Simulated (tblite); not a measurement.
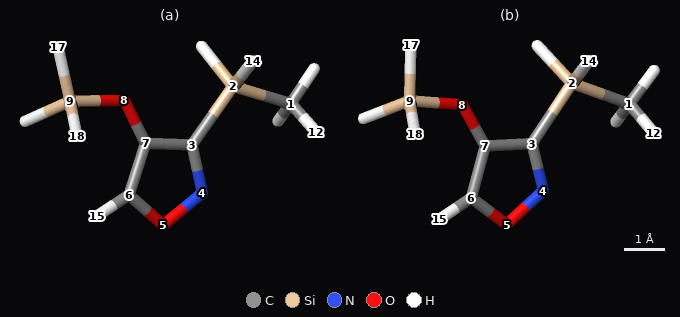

The structure of C$_{4}$H$_{9}$NO$_{2}$Si$_{2}$ before (left) and after (right) a relaxation, at one scale.

A stick model, seen at a tilt.

Level of theory: GFN2-xTB geometry optimisation, gas phase (tblite). 

Question: What changed between the two?

Answer: After 56 geometry steps the energy has fallen by 22.0 kJ/mol. An H atom moves most after the best rigid fit: 0.39 Å. Largest moves by element: H 0.39 Å, O 0.12 Å, C 0.10 Å, Si 0.09 Å, N 0.06 Å. Some distances before and after: H–Si 1.489 → 1.452 Å, N–O 1.391 → 1.355 Å, O–Si 1.659 → 1.630 Å, C–O 1.365 → 1.342 Å. Bond angles that change, for instance: O–Si–H 109.7° → 98.3°, C–O–Si 124.2° → 131.0°, H–Si–H 109.2° → 114.4°. Cost: 0.83 s on 1 thread of Arm Neoverse N1, with other jobs on the host.
